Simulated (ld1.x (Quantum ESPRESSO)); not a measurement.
**How the scale of all radii shapes an ultrasoft potential for Mg**

One potential is built and tested. Then the scale of all radii is changed, to learn what it costs or gains.

Program: ld1.x (Quantum ESPRESSO) 7.5. Reference atom: PBE, scalar-relativistic, spherical and spin-unpolarised. All values are calculated.

### 1 The design

The settings as typed:

* element: magnesium (Mg, Z = 12)
* type: ultrasoft
* frozen core: [He]
* valence charge: 10
* reference configuration: 2s2 2p6 3s1 3p0 (charge +1)
* partial waves: 2s (bound): rcut 0.95, rcutus 1.25 bohr; 3s (bound): rcut 0.95, rcutus 1.25 bohr; 2p (bound): rcut 1.25, rcutus 1.45 bohr; 3p (bound, empty): rcut 1.25, rcutus 1.45 bohr; 3d channel at 0.25 Ry: rcut 1.30, rcutus 1.60 bohr; 3d channel at 0.55 Ry: rcut 1.30, rcutus 1.60 bohr
* local potential: all-electron potential smoothed inside 1.10 bohr (lloc = -2)
* core correction: a·sin(br)/r model core inside 0.95 bohr
* augmentation charge: PSQ, radius 0.70 bohr

The nodes and maxima of the atom's own shells, from an earlier all-electron run, set the scale for the radii.

All-electron outer shells of the reference configuration (PBE, scalar-relativistic, ld1.x):

| shell | level (eV) | outermost node (bohr) | outermost maximum (bohr) |
| --- | --- | --- | --- |
| 1s | -1268.87 | – | 0.09 |
| 2s | -88.91 | 0.18 | 0.54 |
| 2p | -55.68 | – | 0.48 |
| 3s | -11.38 | 0.89 | 2.35 |
| 3p | -7.05 | 0.94 | 2.90 |
| 3d | -2.83 | – | 4.72 |

### 2 The first potential

Input file Mg.in:

```
 &input
   title='Mg', zed=12., rel=1, dft='PBE', iswitch=3,
   config='[Ne] 3s1 3p0 3d-2',
   nld=3, rlderiv=1.75, eminld=-9.0, emaxld=5.0, deld=0.04
 /
 &inputp
   pseudotype=3, tm=.true., lloc=-2, rcloc=1.10,
   nlcc=.true., rcore=0.95,
   which_augfun='PSQ', rmatch_augfun=0.70,
   file_pseudopw='Mg.UPF', file_wfcaegen='ae.wfc', file_wfcncgen='nc.wfc', file_beta='beta', file_chi='chi', file_wfcusgen='us.wfc'
 /
6
2S  1  0   2.00   0.00  0.95  1.25  0.0
3S  2  0   1.00   0.00  0.95  1.25  0.0
2P  2  1   6.00   0.00  1.25  1.45  0.0
3P  3  1   0.00   0.00  1.25  1.45  0.0
3D  3  2  -2.00   0.25  1.30  1.60  0.0
3D  3  2  -2.00   0.55  1.30  1.60  0.0
 &test
   configts(1)='2s2 2p6 3s1 3p0'
 /
```

Run with:

```console
ld1.x < Mg.in > Mg.out
```

Output in Mg.out (without the banner and most projector matrices):

```text
     Program LD1 v.7.5
     --------------------------- All-electron run ----------------------------

     Mg
     scalar relativistic calculation

     atomic number is 12.00
     dft =PBE   lsd =0 sic =0 latt =0  beta=0.20 tr2=1.0E-14
     Exchange-correlation= PBE
                           (   1   4   3   4   0   0   0)
     mesh =1129 r(mesh) = 100.99726 a.u. xmin = -7.00 dx = 0.01250
     1 Ry =  13.60569312 eV, c = 137.03599908

     n l     nl                  e(Ry)          e(Ha)          e(eV)
     1 0     1S 1( 2.00)       -93.2602       -46.6301     -1268.8700
     2 0     2S 1( 2.00)        -6.5351        -3.2676       -88.9147
     2 1     2P 1( 6.00)        -4.0921        -2.0460       -55.6758
     3 0     3S 1( 1.00)        -0.8363        -0.4181       -11.3780
     3 1     3P 1( 0.00)        -0.5180        -0.2590        -7.0479

     final scf error:  9.9E-15 reached in  28 iterations

     Etot =    -399.975562 Ry,    -199.987781 Ha,   -5441.944747 eV

     Ekin =     400.468939 Ry,     200.234469 Ha,    5448.657487 eV
     Encl =    -952.486877 Ry,    -476.243438 Ha,  -12959.244151 eV
     Eh   =     184.339015 Ry,      92.169507 Ha,    2508.060065 eV
     Exc  =     -32.296638 Ry,     -16.148319 Ha,    -439.418147 eV

     normalization and overlap integrals

     s(1S/1S) =  1.000000  <r> =   0.1306  <r2> =    0.0230  r(max) =   0.0854
     s(2S/2S) =  1.000000  <r> =   0.6965  <r2> =    0.5842  r(max) =   0.5434
     s(2P/2P) =  1.000000  <r> =   0.6877  <r2> =    0.6072  r(max) =   0.4796
     s(3S/3S) =  1.000000  <r> =   2.7935  <r2> =    9.0124  r(max) =   2.3457
     s(3P/3P) =  1.000000  <r> =   3.5035  <r2> =   14.2786  r(max) =   2.9011

     ------------------------ End of All-electron run ------------------------

     --------------------- Generating US pseudopotential ---------------------

      Generating local potential from pseudized AE potential:
      Matching radius rcloc =   1.1000
      Enforcing V''(0)=0 (lloc=-2)

      Local pseudo, rcloc= 1.094 Estimated cut-off energy=    25.81 Ry

      Computing core charge for nlcc:

       r > 0.95 : true rho core
       r < 0.95 : rho core = a sin(br)/r    a=   0.00  b=   3.11

      Integrated core pseudo-charge :   0.00
      Wfc-us  2S rcutus= 1.240  Estimated cut-off energy=    34.46 Ry
      Wfc-us  3S rcutus= 1.240  Estimated cut-off energy=    72.36 Ry
      Wfc-us  2P rcutus= 1.441  Estimated cut-off energy=    40.43 Ry
      Wfc-us  3P rcutus= 1.441  Estimated cut-off energy=    78.81 Ry
      Wfc-us  3D rcutus= 1.592  Estimated cut-off energy=    41.39 Ry
      Wfc-us  3D rcutus= 1.592  Estimated cut-off energy=    41.74 Ry

     Q pseudized with Bessel functions
     Expected ecutrho=     729.5222 due to l1=  2   l2=  2

     ------------------- End of pseudopotential generation -------------------

     [... the all-electron block is printed once more ...]


     Computing logarithmic derivative in   1.74868
     Computing logarithmic derivative in   1.74868
     Computing the partial wave expansion
     R is outside the sphere for l=    0 j= 0.00
     R is outside the sphere for l=    0 j= 0.00
     R is outside the sphere for l=    1 j= 0.00
     R is outside the sphere for l=    1 j= 0.00
     R is outside the sphere for l=    2 j= 0.00
     R is outside the sphere for l=    2 j= 0.00

     ---------------------- Testing the pseudopotential ----------------------

     Mg
     scalar relativistic calculation

     atomic number is 12.00   valence charge is 10.00
     dft =PBE   lsd =0 sic =0 latt =0  beta=0.20 tr2=1.0E-14
     mesh =1129 r(mesh) = 100.99726 xmin = -7.00 dx = 0.01250

     n l     nl             e AE (Ry)        e PS (Ry)    De AE-PS (Ry)
     1 0     2S   1( 2.00)       -6.53511       -6.53507       -0.00004
     2 1     2P   1( 6.00)       -4.09209       -4.09206       -0.00004
     2 0     3S   1( 1.00)       -0.83627       -0.83626       -0.00001
     3 1     3P   1( 0.00)       -0.51801       -0.51800       -0.00001

     eps = 6.9E-15  iter =  5

     Etot =    -399.975562 Ry,    -199.987781 Ha,   -5441.944747 eV
     Etotps =  -126.036671 Ry,     -63.018336 Ha,   -1714.816269 eV

     Ekin =      23.331900 Ry,      11.665950 Ha,     317.446669 eV
     Encl =    -224.428400 Ry,    -112.214200 Ha,   -3053.503941 eV
     Ehrt =      92.522978 Ry,      46.261489 Ha,    1258.839242 eV
     Ecxc =     -16.551944 Ry,      -8.275972 Ha,    -225.200675 eV
     (Ecc =      -0.000001 Ry,      -0.000000 Ha,      -0.000012 eV)
     Epseu=      -0.911204 Ry,      -0.455602 Ha,     -12.397565 eV

     ---------------------- End of pseudopotential test ----------------------
```

It took 4.8 s on 1 thread, shared host. This counts the later configuration tests of the new file too.

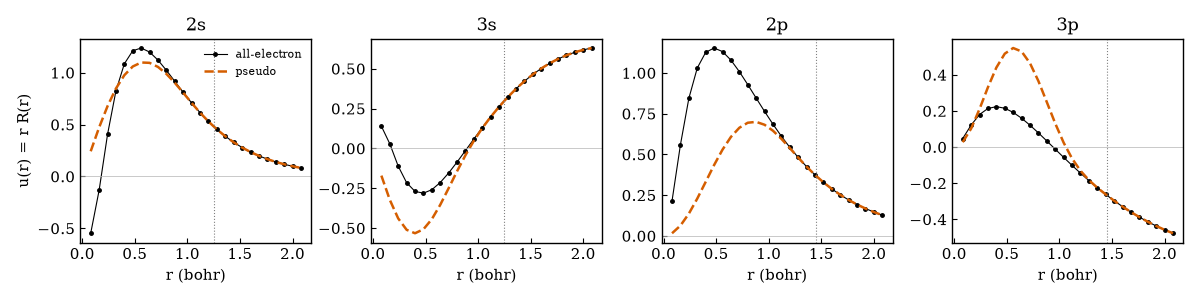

Bound waves of the atom and their pseudo partners (2s, 3s, 2p, 3p), with the matching radii dotted. The curves join 26 sampled radii.

### 3 Transferability test

Input file Mg.test.in:

```
 &input
   title='Mg', zed=12., rel=1, dft='PBE', iswitch=2,
   config='[Ne] 3s1 3p0 3d-2'
 /
 &test
   file_pseudo='Mg.UPF', nconf=8,
   configts(1)='2s2 2p6 3s1 3p0',
   configts(2)='2s2 2p6 3s2 3p0',
   configts(3)='2s2 2p6 3s0 3p0',
   configts(4)='2s2 2p6 3s1.5 3p0',
   configts(5)='2s2 2p6 3s0 3p1',
   configts(6)='2s2 2p6 3s0 3p2',
   configts(7)='2s2 2p5 3s2 3p0',
   configts(8)='2s2 2p6 3s1 3p1'
 /
```

Run with:

```console
ld1.x < Mg.test.in > Mg.test.out
```

Mg.test.out, the pseudopotential blocks, each with the warnings that came before it:

```text
     ---------------------- Testing the pseudopotential ----------------------

     Mg
     scalar relativistic calculation

     atomic number is 12.00   valence charge is 10.00
     dft =PBE   lsd =0 sic =0 latt =0  beta=0.20 tr2=1.0E-14
     mesh =1129 r(mesh) = 100.99726 xmin = -7.00 dx = 0.01250

     n l     nl             e AE (Ry)        e PS (Ry)    De AE-PS (Ry)
     1 0     2S   1( 2.00)       -6.53511       -6.53507       -0.00004
     2 1     2P   1( 6.00)       -4.09209       -4.09206       -0.00004
     2 0     3S   1( 1.00)       -0.83627       -0.83626       -0.00001
     3 1     3P   1( 0.00)       -0.51801       -0.51800       -0.00001

     eps = 6.9E-15  iter =  5

     Etot =    -399.975562 Ry,    -199.987781 Ha,   -5441.944747 eV
     Etotps =  -126.036671 Ry,     -63.018336 Ha,   -1714.816269 eV

     Ekin =      23.331900 Ry,      11.665950 Ha,     317.446669 eV
     Encl =    -224.428400 Ry,    -112.214200 Ha,   -3053.503941 eV
     Ehrt =      92.522978 Ry,      46.261489 Ha,    1258.839242 eV
     Ecxc =     -16.551944 Ry,      -8.275972 Ha,    -225.200675 eV
     (Ecc =      -0.000001 Ry,      -0.000000 Ha,      -0.000012 eV)
     Epseu=      -0.911204 Ry,      -0.455602 Ha,     -12.397565 eV

     ---------------------- End of pseudopotential test ----------------------

     Warning: convergence not achieved
     Warning: n=2, l=1 expected 0 nodes, found 1
     ---------------------- Testing the pseudopotential ----------------------

     Mg
     [...]
     n l     nl             e AE (Ry)        e PS (Ry)    De AE-PS (Ry)
     1 0     2S   1( 2.00)       -5.86852       -5.85765       -0.01087  !
     2 1     2P   1( 6.00)       -3.42605       -3.41497       -0.01108  !
     2 0     3S   1( 2.00)       -0.34584       -0.34191       -0.00394
     3 1     3P   1( 0.00)       -0.09776       -0.09492       -0.00284

     eps = 3.7E-04  iter =201

     Etot =    -400.560618 Ry,    -200.280309 Ha,   -5449.904849 eV
     Etotps =  -126.474843 Ry,     -63.237422 Ha,   -1720.777905 eV
     dEtot_ae =      -0.585057 Ry
     dEtot_ps =      -0.438172 Ry,   Delta E=      -0.146885 Ry

     [...]
     ---------------------- End of pseudopotential test ----------------------

     BEWARE! Errors in PS-KS equations
     Warning: n=1, l=0 expected 0 nodes, found 1
     Warning: n=2, l=0 expected 1 nodes, found 3
     Warning: n=3, l=1 expected 1 nodes, found 3
     ---------------------- Testing the pseudopotential ----------------------

     Mg
     [...]
     n l     nl             e AE (Ry)        e PS (Ry)    De AE-PS (Ry)
     1 0     2S   1( 2.00)       -7.34754       -7.35851        0.01097  !
     2 1     2P   1( 6.00)       -4.90276       -4.90276        0.00000
     2 0     3S   1( 0.00)       -1.34541       -1.34541        0.00000
     3 1     3P   1( 0.00)       -0.94730       -0.94730        0.00000

     eps = 2.0E-22  iter =  4

     Etot =    -398.871176 Ry,    -199.435588 Ha,   -5426.918820 eV
     Etotps =   -44.133588 Ry,     -22.066794 Ha,    -600.468050 eV
     dEtot_ae =       1.104385 Ry
     dEtot_ps =      81.903083 Ry,   Delta E=     -80.798698 Ry

     [...]
     ---------------------- End of pseudopotential test ----------------------

     ---------------------- Testing the pseudopotential ----------------------

     Mg
     [...]
     n l     nl             e AE (Ry)        e PS (Ry)    De AE-PS (Ry)
     1 0     2S   1( 2.00)       -6.18174       -6.18168       -0.00005
     2 1     2P   1( 6.00)       -3.73906       -3.73891       -0.00015
     2 0     3S   1( 1.50)       -0.58208       -0.58207       -0.00001
     3 1     3P   1( 0.00)       -0.29702       -0.29701       -0.00001

     eps = 3.1E-15  iter =  7

     Etot =    -400.329531 Ry,    -200.164766 Ha,   -5446.760749 eV
     Etotps =  -126.390643 Ry,     -63.195322 Ha,   -1719.632309 eV
     dEtot_ae =      -0.353970 Ry
     dEtot_ps =      -0.353972 Ry,   Delta E=       0.000003 Ry

     [...]
     ---------------------- End of pseudopotential test ----------------------

     ---------------------- Testing the pseudopotential ----------------------

     Mg
     [...]
     n l     nl             e AE (Ry)        e PS (Ry)    De AE-PS (Ry)
     1 0     2S   1( 2.00)       -6.66908       -6.66892       -0.00016
     2 1     2P   1( 6.00)       -4.22470       -4.22422       -0.00047
     2 0     3S   1( 0.00)       -0.89735       -0.89734       -0.00001
     3 1     3P   1( 1.00)       -0.57386       -0.57382       -0.00004

     eps = 3.2E-15  iter =  7

     Etot =    -399.654539 Ry,    -199.827269 Ha,   -5437.577007 eV
     Etotps =  -125.715635 Ry,     -62.857817 Ha,   -1710.448349 eV
     dEtot_ae =       0.321023 Ry
     dEtot_ps =       0.321036 Ry,   Delta E=      -0.000013 Ry

     [...]
     ---------------------- End of pseudopotential test ----------------------

     ---------------------- Testing the pseudopotential ----------------------

     Mg
     [...]
     n l     nl             e AE (Ry)        e PS (Ry)    De AE-PS (Ry)
     1 0     2S   1( 2.00)       -6.15736       -6.15721       -0.00014
     2 1     2P   1( 6.00)       -3.71288       -3.71223       -0.00064
     2 0     3S   1( 0.00)       -0.47341       -0.47343        0.00002
     3 1     3P   1( 2.00)       -0.19565       -0.19563       -0.00001

     eps = 6.0E-15  iter =  9

     Etot =    -400.032668 Ry,    -200.016334 Ha,   -5442.721724 eV
     Etotps =  -126.093743 Ry,     -63.046871 Ha,   -1715.592768 eV
     dEtot_ae =      -0.057107 Ry
     dEtot_ps =      -0.057072 Ry,   Delta E=      -0.000035 Ry

     [...]
     ---------------------- End of pseudopotential test ----------------------

     BEWARE! Errors in PS-KS equations
     ---------------------- Testing the pseudopotential ----------------------

     Mg
     [...]
     n l     nl             e AE (Ry)        e PS (Ry)    De AE-PS (Ry)
     1 0     2S   1( 2.00)       -7.64802      -10.22434        2.57632  !
     2 1     2P   1( 5.00)       -5.23439       -5.23439        0.00000
     2 0     3S   1( 2.00)       -1.04395       -1.06191        0.01795  !
     3 1     3P   1( 0.00)       -0.66056       -0.66056        0.00000

     eps = 1.2E-24  iter =  6

     Etot =    -396.257874 Ry,    -198.128937 Ha,   -5391.363029 eV
     Etotps =   -48.744453 Ry,     -24.372226 Ha,    -663.202063 eV
     dEtot_ae =       3.717688 Ry
     dEtot_ps =      77.292219 Ry,   Delta E=     -73.574531 Ry

     [...]
     ---------------------- End of pseudopotential test ----------------------

     Warning: convergence not achieved
     ---------------------- Testing the pseudopotential ----------------------

     Mg
     [...]
     n l     nl             e AE (Ry)        e PS (Ry)    De AE-PS (Ry)
     1 0     2S   1( 2.00)       -6.02101       -6.01320       -0.00781  !
     2 1     2P   1( 6.00)       -3.57762       -3.56948       -0.00814  !
     2 0     3S   1( 1.00)       -0.41683       -0.41408       -0.00275
     3 1     3P   1( 1.00)       -0.15220       -0.15014       -0.00206

     eps = 2.0E-04  iter =201

     Etot =    -400.304013 Ry,    -200.152006 Ha,   -5446.413551 eV
     Etotps =  -126.257855 Ry,     -63.128928 Ha,   -1717.825635 eV
     dEtot_ae =      -0.328451 Ry
     dEtot_ps =      -0.221184 Ry,   Delta E=      -0.107267 Ry

     [...]
     ---------------------- End of pseudopotential test ----------------------
```

4 tests gave no usable energy difference (2s2 2p6 3s2 3p0; 2s2 2p6 3s0 3p0; 2s2 2p5 3s2 3p0; 2s2 2p6 3s1 3p1).

Excitation and ionisation energies from 2s2 2p6 3s1 3p0, with the error of the potential. The frozen-core shift comes from a second all-electron run, not shown, with the core orbitals held at their reference shape; it is that run's ΔE less the relaxed one.

| valence configuration | charge | ΔE all-electron (eV) | error AE − PS (meV) | frozen-core shift (meV) |
| --- | --- | --- | --- | --- |
| 2s2 2p6 3s1.5 3p0 | +0.5 | -4.816 | 0.0 | 0.0 |
| 2s2 2p6 3s0 3p1 | +1 | 4.368 | -0.2 | 0.0 |
| 2s2 2p6 3s0 3p2 | 0 | -0.777 | -0.5 | 0.0 |

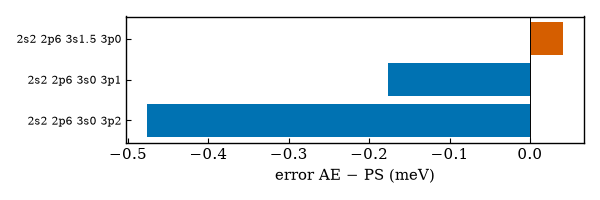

Error of the potential in each test configuration.

### 4 Does it scatter like the atom?

Taken from the files of the generation run. The phase is arctan(r·u′/u) with u = r·R, unwrapped, with energies in Ry. A pole is an energy at which the radial function vanishes at the test radius. The pseudo phase is shifted by a multiple of π to meet the all-electron one at the reference energy. Levels narrower than the energy grid can be missing from the poles. The last column is the largest difference on the grid between −1 and +1 Ry.

```tsv
channel	radius (bohr)	reference (Ry)	poles AE	poles PS	window around the reference with phases within 0.05 rad (Ry)	largest difference near zero (rad)
s	1.75	-0.84	-6.40	-6.40	the whole range	0.001
p	1.75	-0.52	-3.90	-3.90	the whole range	0.001
d	1.75	0.25	none	none	the whole range	0.000
```

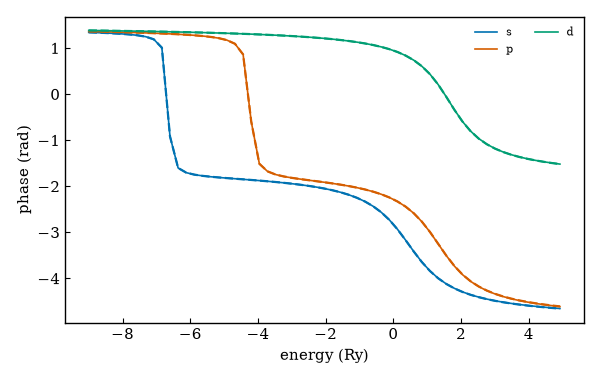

All-electron (solid) and pseudo (dashed) phases against energy.

(Part 1 of 2 ends here.)
